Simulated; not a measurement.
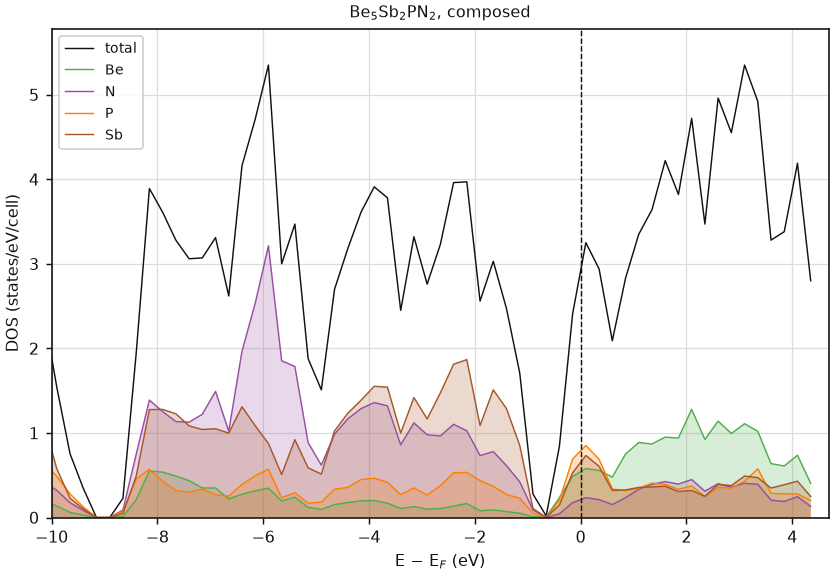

Density of states. Energies are counted from the Fermi level. The partial curves are projected on Löwdin-orthogonalised atomic shells; they sum to less than the total at higher energies, where shells without a projector contribute.

System: Be₅Sb₂PN₂ (defect cell), 10 atoms in the cell.

```
Be Sb P N
1.0
     5.35488   -0.03824    0.14111
    -0.03824    5.18419   -0.14947
     0.10533   -0.11157    4.08357
Be Sb P N
5 2 1 2
Direct
  0.19408 0.68433 0.06408
  0.69766 0.78330 0.94642
  0.78309 0.29587 0.06354
  0.28841 0.19063 0.92144
  0.51686 0.49591 0.47947
  0.00650 0.50232 0.54415
  0.50701 0.01224 0.44019
  0.02065 0.00074 0.50948
  0.01006 0.00405 0.99160
  0.49675 0.50964 0.99274
```

Level of theory: DFT with a composed functional (rPW86 exchange, PBE correlation), PAW plane waves, no spin polarisation, 4×4×5 k mesh, Fermi-Dirac smearing of 0.02 eV.

### What is the density of states at the Fermi level?

It is a metal. The density of states at the Fermi level is about 2.8 per eV and cell (mean within 0.25 eV), or 0.28 per atom.

### What carries the states at the Fermi level?

By projected weight, the states within 0.3 eV of the Fermi level are P (35 %), Sb (30 %) and Be (25 %); the projections cover about 75 % of the total there.

The electron count is odd and the run has no spin polarisation, so a magnetic state may lie lower. The atoms aren't at rest in this cell (largest force 1.1 eV/Å), so the relaxed material can differ.

Time and hardware: the run behind this (10 atoms in its input) took 2.6 min of wall time on one thread (processor not recorded). The program was a development build.
